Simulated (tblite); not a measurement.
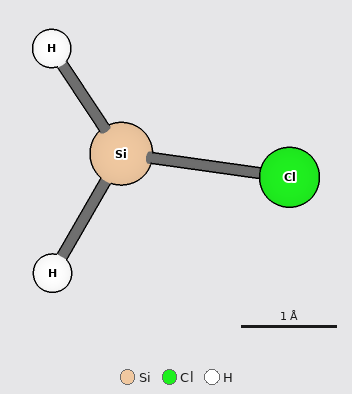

Figure 1. The input geometry (ball-and-stick view, seen at a tilt). Bond lengths as drawn: Cl–Si 2.02 Å and H–Si 1.45 Å.

**Energy and gradient calculation of SiH2Cl**

The run: energy and gradient calculation of SiH2Cl, multiplicity 2, SMILES [SiH2]Cl. Method and program: GFN2-xTB, R-SCC (tblite 0.8.0).

The geometry comes from this level: GFN2-xTB.

**The input (script.py)**
```python
import json
import numpy as np
from tblite.interface import Calculator
from tblite.interface import symbols_to_numbers

symbols = list(map(str, np.loadtxt("molecule.xyz", skiprows=2, usecols=0, dtype=str, ndmin=1)))
numbers = np.array(symbols_to_numbers(symbols))
positions = np.loadtxt("molecule.xyz", skiprows=2, usecols=(1, 2, 3), ndmin=2) / 0.5291772

calculator = Calculator("GFN2-xTB", numbers, positions, charge=0, uhf=1)
calculator.set("max-iter", 100)
calculator.set("mixer-damping", 0.6)
result = calculator.singlepoint()

print(f"Energy: {result.get('energy') * 627.5095:.8f} kcal/mol")
eps = np.atleast_2d(result.get("orbital-energies")) * 27.211386
occ = np.atleast_2d(result.get("orbital-occupations"))
filled = occ.sum(axis=0) if eps.shape[0] == 1 else occ[0]
homo = np.nonzero(filled > 0.5)[0].max()
print(f"HOMO {eps[0, homo]:.4f} eV")
if homo + 1 < eps.shape[1]:
    print(f"LUMO {eps[0, homo + 1]:.4f} eV, gap {eps[0, homo + 1] - eps[0, homo]:.4f} eV")
mu = result.get("dipole") * 2.541746
print(f"|mu|: {np.linalg.norm(mu):.4f} D, components " + " ".join(f"{c:.4f}" for c in mu))
q = result.get("charges")
g = result.get("gradient")
print("atom     charge      dE/dx        dE/dy        dE/dz   (Eh/bohr)")
for i, s in enumerate(symbols):
    print(f"{s:<2}{i + 1:<3} {q[i]:9.4f} {g[i, 0]:12.7f} {g[i, 1]:12.7f} {g[i, 2]:12.7f}")
print(f"gradient norm {np.linalg.norm(g):.6f} Eh/bohr")
out = {k: np.asarray(result.get(k)).tolist() for k in ("energy", "gradient", "charges", "dipole", "orbital-energies", "orbital-occupations")}
out.update(symbols=symbols, positions=(positions * 0.529177210903).tolist())
json.dump(out, open("results.json", "w"))
```

**File molecule.xyz**
```
4

Si    -0.283580     0.237700     0.131590
Cl     1.597690    -0.059610     0.811090
H     -1.065000    -0.978280     0.263310
H     -0.249110     0.800200    -1.205980
```

Run as:
```bash
python script.py
```

**Output**
```
------------------------------------------------------------
  cycle        total energy    energy error   density error
------------------------------------------------------------
      1     -7.234014664538  -7.2610493E+00   2.6620026E-01
      2     -7.260289037358  -2.6274373E-02   1.4827161E-01
      3     -7.281458888573  -2.1169851E-02   5.1276415E-02
      4     -7.282454096382  -9.9520781E-04   1.5202735E-02
      5     -7.282633562831  -1.7946645E-04   5.6378284E-03
      6     -7.282658589236  -2.5026404E-05   2.9828560E-03
      7     -7.282667398820  -8.8095843E-06   1.3240455E-03
      8     -7.282669603079  -2.2042590E-06   1.1625954E-03
      9     -7.282670928527  -1.3254481E-06   1.3363712E-04
     10     -7.282670942455  -1.3927862E-08   3.0922165E-05
     11     -7.282670943431  -9.7645714E-10   1.1008814E-05
------------------------------------------------------------

 total:                                   0.002 sec
Energy: -4569.94520238 kcal/mol
HOMO -8.0740 eV
LUMO -5.1416 eV, gap 2.9324 eV
|mu|: 1.3646 D, components -1.1440 -0.0912 -0.7383
atom     charge      dE/dx        dE/dy        dE/dz   (Eh/bohr)
Si1      0.3697   -0.0001396    0.0000036    0.0000358
Cl2     -0.2599    0.0000305    0.0000079   -0.0000497
H 3     -0.0548    0.0000660    0.0000973   -0.0000793
H 4     -0.0550    0.0000432   -0.0001088    0.0000932
gradient norm 0.000258 Eh/bohr
```

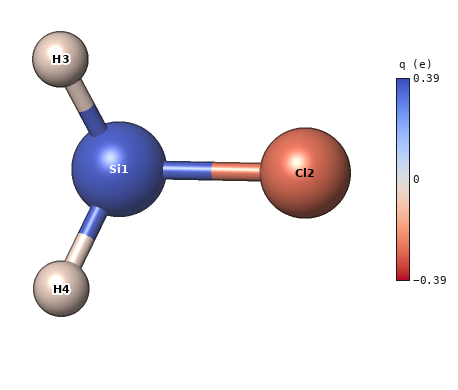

Figure 2. Mulliken charges, as the colour of each atom (ball-and-stick view, seen on its broad side; atoms are numbered from 1 in the order of the input). By element: Si +0.37, Cl −0.26 and H −0.05 e.

**Key numbers**

| quantity | value |
| --- | --- |
| outcome | converged |
| total energy | −7.282671 hartree |
| basis functions | 20 |
| largest force | 0.008 eV/Å |
| dipole moment | 1.36 D |
| hardware | 1 thread of Arm Neoverse V2, 24 GiB of memory available, shared host |
| peak memory | 0.11 GiB |

Settings chosen away from the usual ones: mixer_damping. The record of the run, not the program, notes: no spin polarisation.

Time and hardware: the tblite run behind this (4 atoms in its input) took 0.12 s on one thread of Arm Neoverse V2. The machine was shared with other jobs, which can slow a run.
